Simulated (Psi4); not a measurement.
## Single-point calculation of GaH3F (charge −1)

- system: GaH3F, charge −1, SMILES [F][GaH3-]
- method: B97-2/aug-cc-pVTZ, RKS, ZORA (Psi4 1.11)

The geometry comes from this level: GFN2-xTB.

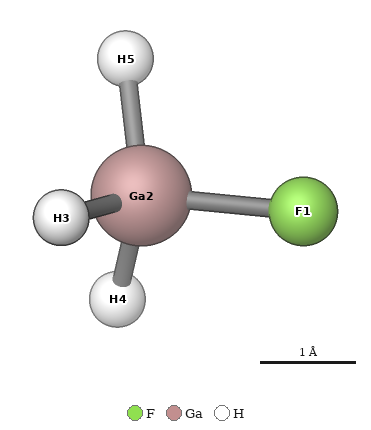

Figure 1. The structure as given in the input (ball-and-stick view, seen at a tilt; atoms are numbered from 1 in the order of the input). Sticks mark near contacts. Bond lengths as drawn: F–Ga 1.78 Å and Ga–H 1.55 Å.

The input (fgah3_ase.py)
```python
import numpy as np
from ase.calculators.psi4 import Psi4
from ase import Atoms

a = Atoms(['F', 'Ga', 'H', 'H', 'H'], positions=[
    [-0.500550, -0.495900, 1.533090],
    [0.029420, 0.026920, -0.084310],
    [-0.873870, 1.229730, -0.473840],
    [-0.177300, -1.196140, -1.021500],
    [1.522310, 0.435400, 0.046550],
])
calc = Psi4(atoms=a, method='b97-2', basis='aug-cc-pVTZ', memory='1600MB', num_threads=1, charge=-1, multiplicity=1, label='psi4-calc')
calc.psi4.set_options({'d_convergence': 1e-10, 'dft_pruning_scheme': 'none', 'screening': 'schwarz', 'maxiter': 100, 'relativistic': 'zora'})
a.calc = calc

print(f'energy: {a.get_potential_energy():.6f} eV')
```

Launched with:
```bash
python fgah3_ase.py
```

The program's output
```
Relativistic analytic gradients are not implemented yet, re-routing to finite differences.

   => Loading Basis Set <=

    Name: AUG-CC-PVTZ
    Role: ORBITAL
    Keyword: BASIS

         ---------------------------------------------------------
                                   SCF
                              RKS Reference
                        1 Threads,   1525 MiB Core
         ---------------------------------------------------------

  ==> Geometry <==

    Molecular point group: c1
    Full point group: C1

    Geometry (in Angstrom), charge = -1, multiplicity = 1:

       Center              X                  Y                   Z               Mass
    ------------   -----------------  -----------------  -----------------  -----------------
         F           -0.423505140474    -0.417908020118     1.292786181127    18.998403162730
         GA           0.106464859526     0.104911979882    -0.324613818873    68.925573500000
         H           -0.796825140474     1.307721979882    -0.714143818873     1.007825032230
         H           -0.100255140474    -1.118148020118    -1.261803818873     1.007825032230
         H            1.599354859526     0.513391979882    -0.193753818873     1.007825032230

  Running in c1 symmetry.

  Rotational constants: A =      2.50845  B =      0.32085  C =      0.32068 [cm^-1]
  Rotational constants: A =  75201.38352  B =   9618.96430  C =   9613.87801 [MHz]
  Nuclear repulsion =  120.551075865847068

  Charge       = -1
  Multiplicity = 1
  Electrons    = 44
  Nalpha       = 22
  Nbeta        = 22

  ==> Algorithm <==

  SCF Algorithm Type is DF.
  DIIS enabled.
  MOM disabled.
  Fractional occupation disabled.
  Guess Type is SAD.
  Energy threshold   = 1.00e-06
  Density threshold  = 1.00e-10
  Integral threshold = 1.00e-12

  ==> Primary Basis <==

  Basis Set: AUG-CC-PVTZ
    Blend: AUG-CC-PVTZ
    Number of shells: 60
    Number of basis functions: 174
    Number of Cartesian functions: 199
    Spherical Harmonics?: true
    Max angular momentum: 3

  ==> DFT Potential <==

   => LibXC <=

    Version 7.1.2

   => Composite Functional: B97-2 <=

    B97-2 Hyb-GGA Exchange-Correlation Functional

    Deriv               =              1
    GGA                 =           TRUE
    Meta                =          FALSE

    Exchange Hybrid     =           TRUE
    MP2 Hybrid          =          FALSE

   => Exchange-Correlation Functionals <=

    1.0000       Becke 97-2

   => Exact (HF) Exchange <=

    0.2100               HF

   => LibXC Density Thresholds  <==

    XC_HYB_GGA_XC_B97_2:  1.00E-14

   => Molecular Quadrature <=

    Radial Scheme          =       TREUTLER
    Pruning Scheme         =           NONE
    Nuclear Scheme         =       TREUTLER

    Blocking Scheme        =         OCTREE
    BS radius alpha        =              1
    Pruning alpha          =              1
    Radial Points          =             75
    Spherical Points       =            302
    Total Points           =         110855
    Total Blocks           =            900
    Max Points             =            256
    Max Functions          =            174
    Weights Tolerance      =       1.00E-15

   => Loading Basis Set <=

    Name: (AUG-CC-PVTZ AUX)
    Role: JKFIT
    Keyword: DF_BASIS_SCF

  ==> Integral Setup <==

  DFHelper Memory: AOs need 0.119 GiB; user supplied 0.626 GiB.
  SCF_SUBTYPE=INCORE selected. In-core MEM_DF algorithm will be used.
  Using in-core AOs.

  ==> MemDFJK: Density-Fitted J/K Matrices <==

    J tasked:                   Yes
    K tasked:                   Yes
    wK tasked:                   No
    Memory [MiB]:               640
    Algorithm:                 Core
    Schwarz Cutoff:           1E-12
    Mask sparsity (%):       0.0000
    Fitting Condition:        1E-10

   => Auxiliary Basis Set <=

  Basis Set: (AUG-CC-PVTZ AUX)
    Blend: AUG-CC-PVTZ-JKFIT
    Number of shells: 130
    Number of basis functions: 490
    Number of Cartesian functions: 625
    Spherical Harmonics?: true
    Max angular momentum: 4

  Cached 100.0% of DFT collocation blocks in 0.492 [GiB].

 OEINTS: Using relativistic (ZORA) kinetic integrals.

        ____  ____  ___  ___
       /_  / / __ \/ _ \/ _ |
        / /_/ /_/ / , _/ __ |
       /___/\____/_/|_/_/ |_|
      ========================

  ==> ZORA Details <==
    Total number of grid points: 1256376
    Total number of batches: 8540
    Using 1 thread(s)

  Minimum eigenvalue in the overlap matrix is 2.2684230267E-04.
  Reciprocal condition number of the overlap matrix is 2.7746172908E-05.
    Using symmetric orthogonalization.

  ==> Pre-Iterations <==

  SCF Guess: Superposition of Atomic Densities via on-the-fly atomic UHF (no occupation information).

   -------------------------
    Irrep   Nso     Nmo
   -------------------------
     A        174     174
   -------------------------
    Total     174     174
   -------------------------

  ==> Iterations <==

                           Total Energy        Delta E     RMS |[F,P]|

   @DF-RKS iter SAD: -2050.87548280600731   -2.05088e+03   0.00000e+00
   @DF-RKS iter   1: -2052.53841310660982   -1.66293e+00   1.45310e-02 DIIS/ADIIS
   @DF-RKS iter   2: -1992.81223751172683    5.97262e+01   4.66333e-02 DIIS/ADIIS
   @DF-RKS iter   3: -2054.43636483482533   -6.16241e+01   2.40402e-03 DIIS/ADIIS
   @DF-RKS iter   4: -2054.49062626457180   -5.42614e-02   2.14056e-03 DIIS/ADIIS
   @DF-RKS iter   5: -2054.52813337930547   -3.75071e-02   5.72870e-04 DIIS/ADIIS
   @DF-RKS iter   6: -2054.53095238878586   -2.81901e-03   3.67304e-05 DIIS
   @DF-RKS iter   7: -2054.53096925251975   -1.68637e-05   7.47736e-06 DIIS
   @DF-RKS iter   8: -2054.53096996546492   -7.12945e-07   1.27658e-06 DIIS
   @DF-RKS iter   9: -2054.53096998973751   -2.42726e-08   1.48824e-07 DIIS
   @DF-RKS iter  10: -2054.53096999021909   -4.81577e-10   3.17923e-08 DIIS
   @DF-RKS iter  11: -2054.53096999023319   -1.40972e-11   6.09383e-09 DIIS
   @DF-RKS iter  12: -2054.53096999023273    4.54747e-13   1.09375e-09 DIIS
   @DF-RKS iter  13: -2054.53096999023501   -2.27374e-12   8.87502e-11 DIIS
  Energy and wave function converged.

  ==> Post-Iterations <==

   Electrons on quadrature grid:
      Ntotal   =   44.0000007366 ; deviation = 7.366e-07

    Orbital Energies [Eh]
    ---------------------

    Doubly Occupied:

       1A   -382.069831     2A    -46.990687     3A    -41.017883
       4A    -41.017873     5A    -41.017798     6A    -24.454983
       7A     -5.455090     8A     -3.613420     9A     -3.612192
      10A     -3.612158    11A     -0.908252    12A     -0.589124
      13A     -0.589087    14A     -0.585944    15A     -0.584306
      16A     -0.584254    17A     -0.264903    18A     -0.164659
      19A     -0.164590    20A     -0.157156    21A     -0.075554
      22A     -0.075046

    Virtual:

      23A      0.102674    24A      0.128758    25A      0.128821
      26A      0.132630    27A      0.162223    28A      0.162324
      29A      0.168826    30A      0.206660    31A      0.207312
      32A      0.207442    33A      0.229717    34A      0.235478
      35A      0.235649    36A      0.301549    37A      0.330750
      38A      0.330824    39A      0.342143    40A      0.342360
      41A      0.342679    42A      0.361787    43A      0.384499
      44A      0.384860    45A      0.392963    46A      0.393221
      47A      0.402582    48A      0.432441    49A      0.471506
      50A      0.491337    51A      0.491838    52A      0.496191
      53A      0.496276    54A      0.507913    55A      0.527472
      56A      0.588071    57A      0.588611    58A      0.611734
      59A      0.612347    60A      0.619566    61A      0.632443
      62A      0.633483    63A      0.634237    64A      0.682981
      65A      0.701815    66A      0.701933    67A      0.746696
      68A      0.896086    69A      0.936816    70A      0.938134
      71A      0.984212    72A      0.995244    73A      0.996132
      74A      1.044036    75A      1.044346    76A      1.070486
      77A      1.071049    78A      1.071607    79A      1.089409
      80A      1.128392    81A      1.128728    82A      1.134407
      83A      1.137134    84A      1.137388    85A      1.148870
      86A      1.173452    87A      1.173824    88A      1.174243
      89A      1.211883    90A      1.212345    91A      1.270586
      92A      1.271770    93A      1.309284    94A      1.319371
      95A      1.320067    96A      1.394984    97A      1.396179
      98A      1.396982    99A      1.426399   100A      1.465954
     101A      1.467611   102A      1.540658   103A      1.669809
     104A      1.757046   105A      1.759443   106A      1.825875
     107A      1.828911   108A      1.879904   109A      1.893878
     110A      1.923261   111A      1.925855   112A      2.021611
     113A      2.176119   114A      2.177937   115A      2.355166
     116A      2.682961   117A      2.683716   118A      2.772612
     119A      2.877009   120A      2.877313   121A      2.912952
     122A      2.940283   123A      2.961035   124A      2.961260
     125A      3.074944   126A      3.121384   127A      3.122272
     128A      3.292333   129A      3.311279   130A      3.312525
     131A      3.410106   132A      3.410461   133A      3.683016
     134A      3.925901   135A      3.926873   136A      3.942847
     137A      3.980862   138A      3.985594   139A      3.986936
     140A      4.014761   141A      4.059147   142A      4.062123
     143A      4.140649   144A      4.142717   145A      4.143916
     146A      4.274605   147A      4.275401   148A      4.277362
     149A      4.279992   150A      4.402240   151A      4.404402
     152A      4.448227   153A      4.603256   154A      4.604066
     155A      4.677946   156A      4.916007   157A      4.989413
     158A      4.991785   159A      5.265697   160A      5.266440
     161A      5.601810   162A      8.583476   163A      8.584229
     164A      8.666607   165A      8.666982   166A      8.840925
     167A      8.841184   168A      8.860805   169A      9.059425
     170A      9.059894   171A      9.137674   172A      9.137752
     173A      9.170942   174A     13.146964

    Final Occupation by Irrep:
              A
    DOCC [    22 ]
    NA   [    22 ]
    NB   [    22 ]

  @DF-RKS Final Energy: -2054.53096999023501

   => Energetics <=

    Nuclear Repulsion Energy =            120.5510758658470678
    One-Electron Energy =               -3106.7431629952525327
    Two-Electron Energy =                1001.3799724570865237
    DFT Exchange-Correlation Energy =     -69.7188553179155690
    Empirical Dispersion Energy =           0.0000000000000000
    VV10 Nonlocal Energy =                  0.0000000000000000
    Total Energy =                      -2054.5309699902345528

Computation Completed

Properties will be evaluated at   0.000000,   0.000000,   0.000000 [a0]

Properties computed using the SCF density matrix

 Multipole Moments:

 ------------------------------------------------------------------------------------
     Multipole            Electronic (a.u.)      Nuclear  (a.u.)        Total (a.u.)
 ------------------------------------------------------------------------------------

 L = 1.  Multiply by 2.5417464519 to convert [e a0] to [Debye]
 Dipole X            :         -0.3180922            0.3612003            0.0431081
 Dipole Y            :         -0.3310508            0.3667300            0.0356791
 Dipole Z            :          1.0202684           -1.1294028           -0.1091343
 Magnitude           :                                                    0.1226443

 ------------------------------------------------------------------------------------

	total time  =         52 seconds =       0.87 minutes
```

Standard output
```
energy: -55906.635323 eV
```

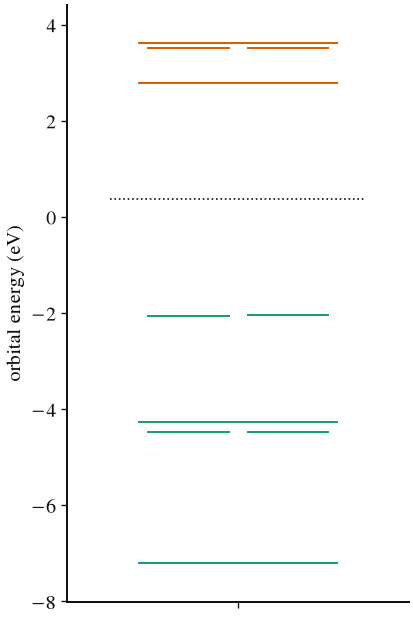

Figure 2. Orbital energies near the frontier; the dotted line parts filled from empty levels, and levels within 0.02 eV of each other stand side by side. Highest filled −2.04 eV, lowest empty 2.79 eV, 4.83 eV apart.

Summary

- outcome: converged
- total energy: −2054.530970 hartree
- basis functions: 174
- HOMO: −2.04 eV
- LUMO: 2.79 eV
- hardware: 1 thread of Intel Xeon (Sapphire Rapids), 64 GiB of memory available, shared host
- wall time: 53 s
- peak memory: 1.4 GiB

Notes

Settings noted for this run: d_convergence set to 1e-10; dft_pruning_scheme set to none; screening set to schwarz.
